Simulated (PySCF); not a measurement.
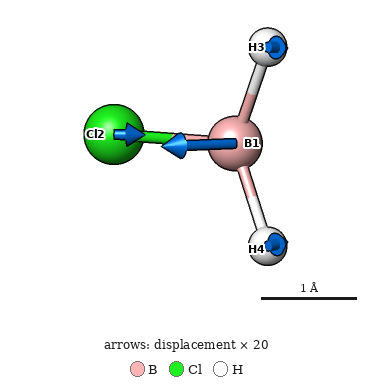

A relaxation of BH₂Cl. The starting structure is drawn; blue arrows show the displacements, magnified 20 times. The two geometries are superimposed by the best rigid fit.

The picture is a ball-and-stick view, seen from a free direction.

Theory: RKS PBE0-D4/def2-TZVP, density fitting (PySCF 2.14.0). 

Q: Atoms of which element are displaced furthest, and by how much?

A: Boron: up to 0.045 Å, against 0.017 Å for chlorine.

Q: What did the optimiser do to the structure, and how much energy did it gain?

A: B1 moves most after the best rigid fit: 0.045 Å. Largest moves by element: B 0.045 Å, Cl 0.017 Å, H 0.016 Å. Among the contacts that change: B1–Cl2 1.760 → 1.733 Å. After 5 geometry steps the energy has fallen by 0.024 eV. The run took 22 s on 4 threads of Intel Xeon @ 2.50GHz, with other jobs on the host.
